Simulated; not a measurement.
# 12 H2 in a periodic box: molecular dynamics

Aim: see how the packed molecules move, order and perhaps react. The start is relaxed first. Runs: 300 steps of 0.5 fs under a Langevin thermostat at 250 K; 400 steps of 0.75 fs under a Langevin thermostat at 250 K. The molecules were packed at random to 0.112 g/cm³.

All numbers below are computed with an electronic-structure code (DFT PBE+D3(BJ), plane waves, PAW, scalar-relativistic, no spin polarisation).

### Step 1. The system as given

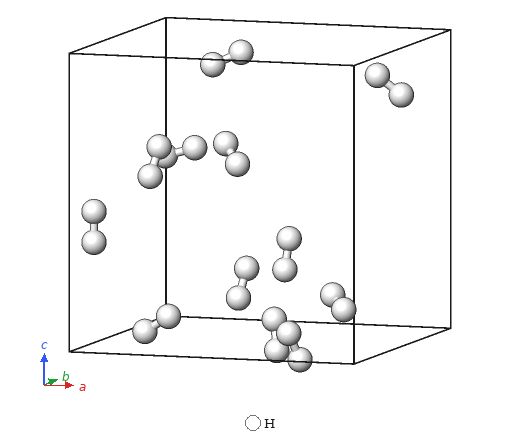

The starting structure, seen slightly off an axis (hydrogen white). Each atom of the cell is drawn once.

Its coordinates follow in the input file.

### Step 2. Preparing the start

input.yaml

```yaml
accuracy: low
crystal:
  lattice:
    - [7.113787, 0.0, 0.0]
    - [0.0, 7.113787, 0.0]
    - [0.0, 0.0, 7.113787]
  atoms:
    - { symbol: H, position: [0.1166775, 0.5072149, 0.6092642] }
    - { symbol: H, position: [0.0977384, 0.4704888, 0.5142345] }
    - { symbol: H, position: [0.8992962, 0.9973523, 0.2062312] }
    - { symbol: H, position: [0.9627779, 0.924784, 0.1682569] }
    - { symbol: H, position: [0.3584937, 0.4836137, 0.6329168] }
    - { symbol: H, position: [0.4197147, 0.4249108, 0.5733845] }
    - { symbol: H, position: [0.848982, 0.6071764, 0.8666173] }
    - { symbol: H, position: [0.9225805, 0.6376959, 0.8003606] }
    - { symbol: H, position: [0.9855026, 0.2201746, 0.4215838] }
    - { symbol: H, position: [0.9841899, 0.2239825, 0.3180372] }
    - { symbol: H, position: [0.0911463, 0.9491961, 0.5522762] }
    - { symbol: H, position: [-0.0071315, 0.9345713, 0.5228528] }
    - { symbol: H, position: [0.2701746, 0.1522277, 0.090191] }
    - { symbol: H, position: [0.1834205, 0.1642426, 0.034806] }
    - { symbol: H, position: [0.3826835, 0.5705111, 0.9292521] }
    - { symbol: H, position: [0.2998019, 0.522034, 0.8902809] }
    - { symbol: H, position: [0.3851332, 0.9060409, 0.9943166] }
    - { symbol: H, position: [0.3981816, 0.893136, 0.8923296] }
    - { symbol: H, position: [0.631034, 0.3324165, 1.02628] }
    - { symbol: H, position: [0.6570339, 0.3725381, 0.934343] }
    - { symbol: H, position: [0.5098056, 0.693724, 0.2949955] }
    - { symbol: H, position: [0.499277, 0.6803496, 0.1927781] }
    - { symbol: H, position: [0.4460414, 0.4421429, 0.2233034] }
    - { symbol: H, position: [0.4302845, 0.4045228, 0.1280428] }
basis:
  ecutwfc: 420.0
kpoints:
  mp_grid: { grid: [1, 1, 1] }
hamiltonian:
  xc: pbe
  dispersion: d3bj
scf:
  occupations: { method: fermi_dirac, width: 0.05 }
  lower_state_search: "off"
relax:
  f_tol: 0.3
  max_steps: 15
  adjacent_minimum: "off"
```

On the command line:

```sh
> dft run input.yaml --threads 1 --pin off --max-ram 3072MiB --backend cpu --events-out ev --progress --plain --runs-dir out
```

The program printed:

```text
Warning: RAYON_NUM_THREADS=1 ignored (pool sized by the plan → 1); use --threads N
Engine: dft, aarch64-unknown-linux-gnu
Pseudopotentials: kind: paw
Pseudopotential: H, paw, valence charge 1, recommended cutoff 420 eV (normal), H.paw
Functional definition: PBE
  parameter kappa = 0.804
  parameter beta = 0.06672455060314922
  exchange = pbe_x(kappa = kappa, mu = beta*pi^2/3)
  correlation = pbe_c(beta = beta)
Crystal: 24 atoms, lattice volume = 360.000 Å³
Basis set: ecut = 420 eV, 7075 PW (Γ), exchange–correlation on 96×96×96 points (8 copies of the dense FFT grid, shifted against one another)
Bands: 36, of which v1, the nominal top of the filled ones, is band 12 counted from 1 (11 counted from 0)
Symmetry: 1 space group operations
Space group: P1 (ITA 1), of the structure as read, at distance tolerance 7.1e-5 Å
k-points: 1
Non-local potential: H, projectors of the file, l = 0: 2, l = 1: 1
PAW form: soft (Blöchl's): semilocal exchange-correlation on the pseudo side does not see the compensation charge
PAW one-centre angular grid: H, 110 points (default); XC on 64 Gauss nodes
Initial density: superposition of atomic densities (neutral atoms: chi_scale 0, normalization atom), corrected by the library's trained network
Initial wavefunctions: pseudopotential atomic-orbital guess
Functional: x = pbe(κ = 0.804, μ = 0.2195149727645171), c = pbe(β = 0.06672455060314922)
SCF iter   1: F=—  HF=-380.121654 eV  |F-HF|=—  |Δ(HF+E_count)|=         —  Δρ=2.80e-3  dr2=3.11e-2  ethr=1.77e-3  ⟨swp⟩=6.0  Hψ=199  notcnv=0  defer=7
preconditioner: auto → Resta (q_TF=auto, 1.737 Å⁻¹)  ε∞=1.6  [insulator: Δε(μ)=8.268 eV  Ē_g=12.924 eV  σ=0.050 eV  W_gap=1.00  n_scr=26 (ndim 8)  ℏωp=9.6 eV  f_vac=0.311  D(μ)=0.00/eV (n_scr^D=0)  ε∞_Penn≈1.6  vacuum switching on, ρ_ref=1.2e-2 e/Å³]
SCF iter   2: F=—  HF=-380.121875 eV  |F-HF|=—  |Δ(HF+E_count)|=   2.21e-4  Δρ=1.23e-3  dr2=6.36e-3  ethr=1.30e-4  ⟨swp⟩=2.0  Hψ=50  notcnv=0  defer=18
SCF iter   3: F=—  HF=-380.124345 eV  |F-HF|=—  |Δ(HF+E_count)|=   2.47e-3  Δρ=2.20e-4  dr2=1.10e-4  ethr=2.65e-5  ⟨swp⟩=2.0  Hψ=36  notcnv=0  defer=18
iter 4 did not close the SCF: its close was put off for the readings that it lacked (scf_convergence_deferred on its scf_iter line)
SCF iter   4: F=-380.124403 eV  HF=-380.124404 eV  |F-HF|=4.34e-7  |Δ(HF+E_count)|=   5.84e-5  Δρ=3.61e-5  dr2=4.38e-6  ethr=4.59e-7  ⟨swp⟩=2.0  Hψ=48  notcnv=0  defer=18
iter 5 did not close the SCF: its close was put off for the readings that it lacked (scf_convergence_deferred on its scf_iter line)
SCF iter   5: F=-380.124404 eV  HF=-380.124404 eV  |F-HF|=7.86e-9  |Δ(HF+E_count)|=   4.58e-7  Δρ=7.21e-6  dr2=1.20e-7  ethr=1.83e-8  ⟨swp⟩=2.0  Hψ=27  notcnv=0  defer=18
SCF iter   6: F=-380.124404 eV  HF=-380.124404 eV  |F-HF|=1.55e-9  |Δ(HF+E_count)|=   2.41e-8  Δρ=1.28e-6  dr2=3.68e-9  ethr=4.98e-10  ⟨swp⟩=1.0  Hψ=70  notcnv=0
SCF 1 converged in 6 iterations: F = -380.124404 eV  dr2 = 3.68e-9
relax step   1: F+E_penalty+E_count = -380.12440427 eV  Δ(F+E_penalty+E_count) = +0.000e0 eV  max|allowed force component| = 5.875e-1 eV/Å  Δτ_max = 0.0000 Å  (6 SCF iters, dr2 threshold 1.00e-4 eV, accepted)
Initial density: handed on by an earlier stage of this run
Initial wavefunctions: those handed on with the density
iter 1 solved again at ethr=2.74e-3 eV; its pass at ethr=3.10e-3 eV (dr2=6.59e-1 eV) is discarded
SCF iter   1: F=—  HF=-380.780820 eV  |F-HF|=—  |Δ(HF+E_count)|=         —  Δρ=1.90e-2  dr2=6.85e-1  ethr=2.74e-3  ⟨swp⟩=1.0  Hψ=151  notcnv=0  defer=13
preconditioner: auto → Resta (q_TF=auto, 1.737 Å⁻¹)  ε∞=1.6  [insulator: Δε(μ)=8.519 eV  Ē_g=12.731 eV  σ=0.050 eV  W_gap=1.00  n_scr=26 (ndim 8)  ℏωp=9.6 eV  f_vac=0.283  D(μ)=0.00/eV (n_scr^D=0)  ε∞_Penn≈1.6]
SCF iter   2: F=—  HF=-380.649471 eV  |F-HF|=—  |Δ(HF+E_count)|=   1.31e-1  Δρ=8.36e-3  dr2=1.13e-1  ethr=2.74e-3  ⟨swp⟩=2.0  Hψ=33  notcnv=0  defer=13
SCF iter   3: F=—  HF=-380.641817 eV  |F-HF|=—  |Δ(HF+E_count)|=   7.65e-3  Δρ=9.03e-4  dr2=1.29e-3  ethr=4.69e-4  ⟨swp⟩=2.0  Hψ=42  notcnv=0  defer=15
SCF iter   4: F=—  HF=-380.642488 eV  |F-HF|=—  |Δ(HF+E_count)|=   6.72e-4  Δρ=1.28e-4  dr2=6.54e-5  ethr=5.36e-6  ⟨swp⟩=3.0  Hψ=33  notcnv=0  defer=15
SCF iter   5: F=—  HF=-380.642496 eV  |F-HF|=—  |Δ(HF+E_count)|=   7.16e-6  Δρ=1.85e-5  dr2=1.32e-6  ethr=2.72e-7  ⟨swp⟩=3.0  Hψ=48  notcnv=0  defer=15
SCF iter   6: F=-380.642496 eV  HF=-380.642496 eV  |F-HF|=2.00e-9  |Δ(HF+E_count)|=   4.76e-8  Δρ=4.08e-6  dr2=4.76e-8  ethr=4.17e-10  ⟨swp⟩=5.0  Hψ=77  notcnv=0
SCF 2 converged in 6 iterations: F = -380.642496 eV  dr2 = 4.76e-8
relax step   2: F+E_penalty+E_count = -380.64249555 eV  Δ(F+E_penalty+E_count) = -5.181e-1 eV  max|allowed force component| = 3.259e-1 eV/Å  Δτ_max = 0.1973 Å  (6 SCF iters, accepted)
SCF iter   1: F=—  HF=-381.268500 eV  |F-HF|=—  |Δ(HF+E_count)|=         —  Δρ=2.55e-2  dr2=1.34e0  ethr=3.10e-3  ⟨swp⟩=4.0  Hψ=120  notcnv=0  defer=12
preconditioner: auto → Resta (q_TF=auto, 1.737 Å⁻¹)  ε∞=1.6  [insulator: Δε(μ)=8.809 eV  Ē_g=12.700 eV  σ=0.050 eV  W_gap=1.00  n_scr=26 (ndim 8)  ℏωp=9.6 eV  f_vac=0.255  D(μ)=0.00/eV (n_scr^D=0)  ε∞_Penn≈1.6]
SCF iter   2: F=—  HF=-380.966685 eV  |F-HF|=—  |Δ(HF+E_count)|=   3.02e-1  Δρ=1.02e-2  dr2=1.80e-1  ethr=3.10e-3  ⟨swp⟩=3.0  Hψ=58  notcnv=0  defer=17
SCF iter   3: F=—  HF=-380.947723 eV  |F-HF|=—  |Δ(HF+E_count)|=   1.90e-2  Δρ=1.40e-3  dr2=3.31e-3  ethr=7.49e-4  ⟨swp⟩=3.0  Hψ=36  notcnv=0  defer=18
SCF iter   4: F=—  HF=-380.948961 eV  |F-HF|=—  |Δ(HF+E_count)|=   1.24e-3  Δρ=1.42e-4  dr2=9.27e-5  ethr=1.38e-5  ⟨swp⟩=2.0  Hψ=28  notcnv=0  defer=18
SCF iter   5: F=—  HF=-380.949007 eV  |F-HF|=—  |Δ(HF+E_count)|=   4.61e-5  Δρ=2.20e-5  dr2=1.89e-6  ethr=3.86e-7  ⟨swp⟩=2.0  Hψ=48  notcnv=0  defer=18
SCF iter   6: F=-380.949007 eV  HF=-380.949007 eV  |F-HF|=7.97e-10  |Δ(HF+E_count)|=   9.27e-8  Δρ=4.45e-6  dr2=6.17e-8  ethr=4.17e-10  ⟨swp⟩=5.0  Hψ=78  notcnv=0
SCF 3 converged in 6 iterations: F = -380.949007 eV  dr2 = 6.17e-8
relax step   3: F+E_penalty+E_count = -380.94900701 eV  Δ(F+E_penalty+E_count) = -3.065e-1 eV  max|allowed force component| = 1.421e-1 eV/Å  Δτ_max = 0.2000 Å  (6 SCF iters, accepted)
SCF iter   1: F=—  HF=-381.473052 eV  |F-HF|=—  |Δ(HF+E_count)|=         —  Δρ=2.70e-2  dr2=1.50e0  ethr=3.10e-3  ⟨swp⟩=4.0  Hψ=132  notcnv=0  defer=8
preconditioner: auto → Resta (q_TF=auto, 1.737 Å⁻¹)  ε∞=1.6  [insulator: Δε(μ)=8.898 eV  Ē_g=12.659 eV  σ=0.050 eV  W_gap=1.00  n_scr=26 (ndim 8)  ℏωp=9.6 eV  f_vac=0.230  D(μ)=0.00/eV (n_scr^D=0)  ε∞_Penn≈1.6]
SCF iter   2: F=—  HF=-381.136675 eV  |F-HF|=—  |Δ(HF+E_count)|=   3.36e-1  Δρ=1.11e-2  dr2=2.13e-1  ethr=3.10e-3  ⟨swp⟩=3.0  Hψ=60  notcnv=0  defer=17
SCF iter   3: F=—  HF=-381.112437 eV  |F-HF|=—  |Δ(HF+E_count)|=   2.42e-2  Δρ=1.41e-3  dr2=3.46e-3  ethr=8.87e-4  ⟨swp⟩=3.0  Hψ=38  notcnv=0  defer=17
SCF iter   4: F=—  HF=-381.113640 eV  |F-HF|=—  |Δ(HF+E_count)|=   1.20e-3  Δρ=1.69e-4  dr2=1.09e-4  ethr=1.44e-5  ⟨swp⟩=1.0  Hψ=19  notcnv=0  defer=17
SCF iter   5: F=—  HF=-381.113684 eV  |F-HF|=—  |Δ(HF+E_count)|=   4.46e-5  Δρ=3.30e-5  dr2=4.72e-6  ethr=4.56e-7  ⟨swp⟩=3.0  Hψ=33  notcnv=0  defer=17
SCF iter   6: F=—  HF=-381.113672 eV  |F-HF|=—  |Δ(HF+E_count)|=   1.21e-5  Δρ=4.42e-6  dr2=7.48e-8  ethr=4.17e-10  ⟨swp⟩=3.0  Hψ=112  notcnv=0
SCF iter   7: F=-381.113672 eV  HF=-381.113672 eV  |F-HF|=9.10e-10  |Δ(HF+E_count)|=   1.04e-9  Δρ=8.49e-7  dr2=2.38e-9  ethr=3.12e-10  ⟨swp⟩=3.0  Hψ=83  notcnv=0
SCF 4 converged in 7 iterations: F = -381.113672 eV  dr2 = 2.38e-9
relax step   4: F+E_penalty+E_count = -381.11367205 eV  Δ(F+E_penalty+E_count) = -1.647e-1 eV  max|allowed force component| = 2.434e-1 eV/Å  Δτ_max = 0.1931 Å  (7 SCF iters, accepted)
SCF converged after 7 iterations
Free energy (F): -381.113672 eV
Harris-Foulkes:  -381.113672 eV  (|F-HF|=9.10e-10)
Internal energy: -381.113672 eV  (E = F + TS)
E sigma→0 (E₀):  -381.113672 eV
Fermi energy:    -3.773796 eV
--- Per-component energies (eV) ---
  E_band       = -218.253570
  E_kinetic    = 322.696076
  E_local      = -633.797179  (includes V_loc(G=0)·N_el)
  E_nonlocal   = 40.400126
  E_hartree    = 170.512667
  E_xc         = -211.442048
  E_vxc        = -271.690346  (∫ρ·V_xc dr)
  E_paw        = -13.623589  (= ΣΔE_a)
  E_vpaw       = -16.857256  (= ΣTr[D̂ρ^β])
  E_aug_tail   = -0.030073  (compensation charges beyond the density's cutoff)
  E_ewald      = -55.468308
  E_disp       = -0.361342  (pairwise vdW)
  E_smearing   = -0.000000  (= −TS)
  E_closure    = -0.000000  (closes the sum)
  Σ components = -381.113672   (vs F -381.113672, Δ=0.00e0)
--- Forces (eV/Å), atoms counted from 1 ---
  atom   1  H     -0.02591023    -0.03357885    -0.17120542
  atom   2  H      0.01469151     0.07705662     0.14110581
  atom   3  H      0.10732614    -0.17295089    -0.08238276
  atom   4  H     -0.14183253     0.11047090     0.05370150
  atom   5  H      0.13316161    -0.10236228    -0.04164794
  atom   6  H     -0.00913910     0.07641245     0.12744377
  atom   7  H      0.16836554     0.09148223    -0.16064042
  atom   8  H     -0.19680658    -0.05504876     0.18148844
  atom   9  H     -0.02658626     0.02888769    -0.20066340
  atom  10  H     -0.02417520     0.00580326     0.18914643
  atom  11  H     -0.19219294    -0.03499228    -0.03387545
  atom  12  H      0.21706153     0.02870827     0.07308688
  atom  13  H     -0.21283472     0.02173491    -0.13139958
  atom  14  H      0.14512262    -0.02228476     0.09607857
  atom  15  H     -0.20797052    -0.10503369    -0.07788154
  atom  16  H      0.19226636     0.12895305     0.09099571
  atom  17  H      0.03921222    -0.01794192    -0.19649978
  atom  18  H      0.00490185     0.01595661     0.15306656
  atom  19  H      0.07679642     0.06615440    -0.24336503
  atom  20  H     -0.04894288    -0.10924854     0.19745323
  atom  21  H     -0.00656551     0.01601915    -0.14269925
  atom  22  H      0.03393448     0.05158078     0.18002689
  atom  23  H     -0.05256846    -0.08310860    -0.12560771
  atom  24  H      0.01267053     0.01734533     0.12426434
  max |Σ_I F_I| component: 1.51e-5 eV/Å
--- Relaxed structure (4 steps of the walk, 4 accepted, 0 SCFs on fresh bases) ---
  F+E_penalty+E_count = -381.11367205 eV   max|allowed force component| = 2.434e-1 eV/Å
  atoms:
    - { symbol: H, position: [0.10271256477062457, 0.5422395890775455, 0.6065042018835719] }
    - { symbol: H, position: [0.09236430537266242, 0.5031330188574233, 0.5085704619297591] }
    - { symbol: H, position: [0.8773634863202016, 0.9561949181981267, 0.18739159868337082] }
    - { symbol: H, position: [0.9427868524196457, 0.8821552378308196, 0.14855020832557927] }
    - { symbol: H, position: [0.43010637359194903, 0.47125716193684847, 0.6200535756476688] }
    - { symbol: H, position: [0.4869515732481577, 0.4103158154330841, 0.5543065915264611] }
    - { symbol: H, position: [0.8373245351607048, 0.6347342744427906, 0.8864075608629987] }
    - { symbol: H, position: [0.9083593779939712, 0.6678557056783802, 0.8142446403939416] }
    - { symbol: H, position: [0.9504568125006188, 0.2399163919737626, 0.41627252579034035] }
    - { symbol: H, position: [0.9530022707930502, 0.24913171261601152, 0.31051061840958627] }
    - { symbol: H, position: [0.10890577643065753, 0.9360974710472221, 0.576399102939669] }
    - { symbol: H, position: [0.008972526801544383, 0.9189490722324236, 0.544399201072781] }
    - { symbol: H, position: [0.23251392138224558, 0.1712700272427594, 0.05981866044497706] }
    - { symbol: H, position: [0.14515414937843724, 0.17793619516048134, -0.0002594936252817645] }
    - { symbol: H, position: [0.34867821898495066, 0.555729713837585, 0.9341893008003626] }
    - { symbol: H, position: [0.26491195997445044, 0.4991284125320465, 0.9006749972753574] }
    - { symbol: H, position: [0.4148080556659039, 0.9116618578501822, 0.9630879281041191] }
    - { symbol: H, position: [0.4314771150783422, 0.8968616818429229, 0.8593554427236351] }
    - { symbol: H, position: [0.6528870986273408, 0.30463055673809947, 0.9995122492223812] }
    - { symbol: H, position: [0.6757233367846881, 0.33933046318429244, 0.9013494390450979] }
    - { symbol: H, position: [0.525225406123374, 0.7451948827439763, 0.32758133003522855] }
    - { symbol: H, position: [0.5150516494482071, 0.7319263602776186, 0.22291093322161834] }
    - { symbol: H, position: [0.4449477550126109, 0.3981940432596156, 0.28753777410350284] }
    - { symbol: H, position: [0.4221547781356605, 0.37120293600598137, 0.18756615118327388] }
```

Wall time 4.4 s (1 thread of Arm Neoverse V1, shared host); peak memory 0.3 GiB.

The steps of the relaxation:

| step | energy from step 1 (eV/cell) | largest force component (eV/Å) |
| --- | --- | --- |
| 1 | 0.0000 | 0.5875 |
| 2 | -0.5181 | 0.3259 |
| 3 | -0.8246 | 0.1421 |
| 4 | -0.9893 | 0.2434 |

Step 1 is the start.

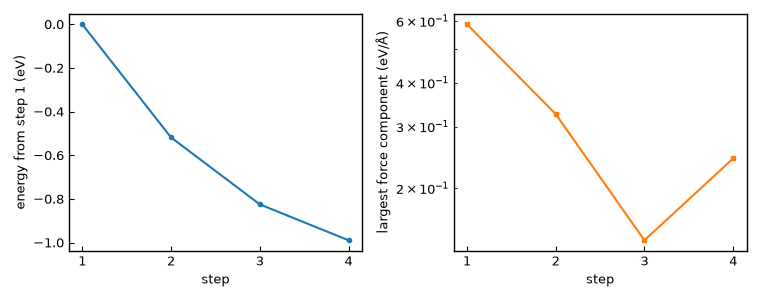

Energy and largest force along the relaxation.

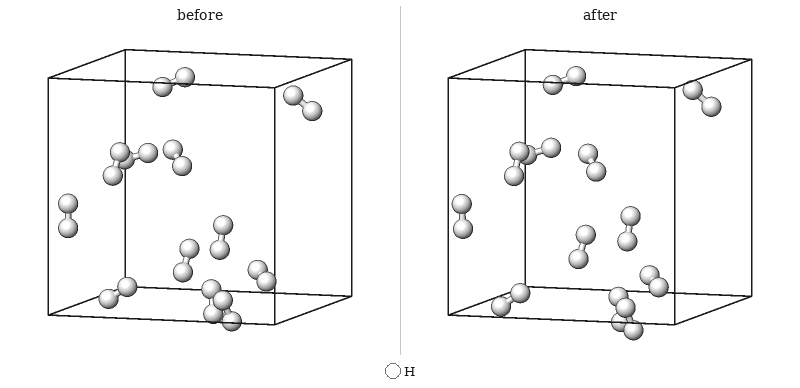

Before and after, at one scale. Each atom of the cell is drawn once.

The atom that moved most is H23, by 0.55 Å.

### Step 3. Run 1

300 steps of 0.5 fs under a Langevin thermostat at 250 K, from the relaxed start.

input.yaml

```yaml
accuracy: low
crystal:
  lattice:
    - [7.113787, 0.0, 0.0]
    - [0.0, 7.113787, 0.0]
    - [0.0, 0.0, 7.113787]
  atoms:
    - { symbol: H, position: [0.10271256, 0.54223959, 0.6065042] }
    - { symbol: H, position: [0.09236431, 0.50313302, 0.50857046] }
    - { symbol: H, position: [0.87736349, 0.95619492, 0.1873916] }
    - { symbol: H, position: [0.94278685, 0.88215524, 0.14855021] }
    - { symbol: H, position: [0.43010637, 0.47125716, 0.62005358] }
    - { symbol: H, position: [0.48695157, 0.41031582, 0.55430659] }
    - { symbol: H, position: [0.83732454, 0.63473427, 0.88640756] }
    - { symbol: H, position: [0.90835938, 0.66785571, 0.81424464] }
    - { symbol: H, position: [0.95045681, 0.23991639, 0.41627253] }
    - { symbol: H, position: [0.95300227, 0.24913171, 0.31051062] }
    - { symbol: H, position: [0.10890578, 0.93609747, 0.5763991] }
    - { symbol: H, position: [0.00897253, 0.91894907, 0.5443992] }
    - { symbol: H, position: [0.23251392, 0.17127003, 0.05981866] }
    - { symbol: H, position: [0.14515415, 0.1779362, -0.00025949] }
    - { symbol: H, position: [0.34867822, 0.55572971, 0.9341893] }
    - { symbol: H, position: [0.26491196, 0.49912841, 0.900675] }
    - { symbol: H, position: [0.41480806, 0.91166186, 0.96308793] }
    - { symbol: H, position: [0.43147712, 0.89686168, 0.85935544] }
    - { symbol: H, position: [0.6528871, 0.30463056, 0.99951225] }
    - { symbol: H, position: [0.67572334, 0.33933046, 0.90134944] }
    - { symbol: H, position: [0.52522541, 0.74519488, 0.32758133] }
    - { symbol: H, position: [0.51505165, 0.73192636, 0.22291093] }
    - { symbol: H, position: [0.44494776, 0.39819404, 0.28753777] }
    - { symbol: H, position: [0.42215478, 0.37120294, 0.18756615] }
basis:
  ecutwfc: 420.0
kpoints:
  mp_grid: { grid: [1, 1, 1] }
hamiltonian:
  xc: pbe
  dispersion: d3bj
scf:
  occupations: { method: fermi_dirac, width: 0.05 }
  lower_state_search: "off"
md:
  timestep: 0.5
  n_steps: 300
  ensemble: nvt_langevin
  temperature: 250.0
  initial_velocities: maxwell_boltzmann
  seed: 118938
  friction: 0.02
```

On the command line:

```sh
> dft run input.yaml --threads 1 --pin off --max-ram 3072MiB --backend cpu --events-out ev --progress --plain --runs-dir out
```

The program printed (excerpt; [...] marks lines left out):

```text
Warning: md: disabling space-group detection — thermal motion breaks the input geometry's symmetry, so no spatial operation reduces the k-mesh or symmetrises the density; time reversal is kept, so that k and −k are solved as one point where they differ and the mesh holds both, and exact [...]
Warning: RAYON_NUM_THREADS=1 ignored (pool sized by the plan → 1); use --threads N
[...]
[... 3 set-up lines as earlier in the session ...]
[...]
Crystal: 24 atoms, lattice volume = 360.000 Å³
[...]
md step     0: t =     0.00 fs  T =   239.6 K  F+E_penalty+E_count = -381.11367206 eV  E_kin = 0.743245 eV  (6 SCF iters)
[...]
md step     3: t =     1.50 fs  T =   168.2 K  F+E_penalty+E_count = -380.96130484 eV  E_kin = 0.521678 eV  (5 SCF iters)
[...]
md step     6: t =     3.00 fs  T =   184.3 K  F+E_penalty+E_count = -381.02114925 eV  E_kin = 0.571721 eV  (4 SCF iters)
[...]
md step     9: t =     4.50 fs  T =   190.0 K  F+E_penalty+E_count = -381.08062076 eV  E_kin = 0.589427 eV  (4 SCF iters)
md step    10: t =     5.00 fs  T =   172.0 K  F+E_penalty+E_count = -381.03798509 eV  E_kin = 0.533586 eV  (5 SCF iters)
md step    11: t =     5.50 fs  T =   161.0 K  F+E_penalty+E_count = -380.99567726 eV  E_kin = 0.499479 eV  (4 SCF iters)
```

### Step 4. The output, continued: dynamics from the start

The log, continued (excerpt; [...] marks lines left out):

```text
md step    12: t =     6.00 fs  T =   153.5 K  F+E_penalty+E_count = -380.97831762 eV  E_kin = 0.476308 eV  (5 SCF iters)
[...]
md step    25: t =    12.50 fs  T =   183.5 K  F+E_penalty+E_count = -381.03665212 eV  E_kin = 0.569343 eV  (4 SCF iters)
[...]
md step    38: t =    19.00 fs  T =   164.0 K  F+E_penalty+E_count = -380.98541729 eV  E_kin = 0.508886 eV  (4 SCF iters)
[...]
  atom   3  H      0.09480726     0.02321588     0.00170163
  atom   4  H     -0.05483982    -0.09252033     0.13794541
  atom   5  H     -0.09559266    -0.02456608     0.03878865
  atom   6  H      0.10223718     0.02666976    -0.01474900
  atom   7  H      0.05572659     0.07710726    -1.22075781
  atom   8  H     -0.08684166    -0.14106829     1.17894453
[...]
--- MD trajectory: 300 steps, t = 0.0 → 150.0 fs ---
  final state: T = 242.2 K   F+E_penalty+E_count = -380.99159291 eV   E_kin = 0.751255 eV
```

Run time: 3.6 min. Hardware: 1 thread of Arm Neoverse V1, shared host; peak memory 0.3 GiB.

(Continued in part 2 of 3.)
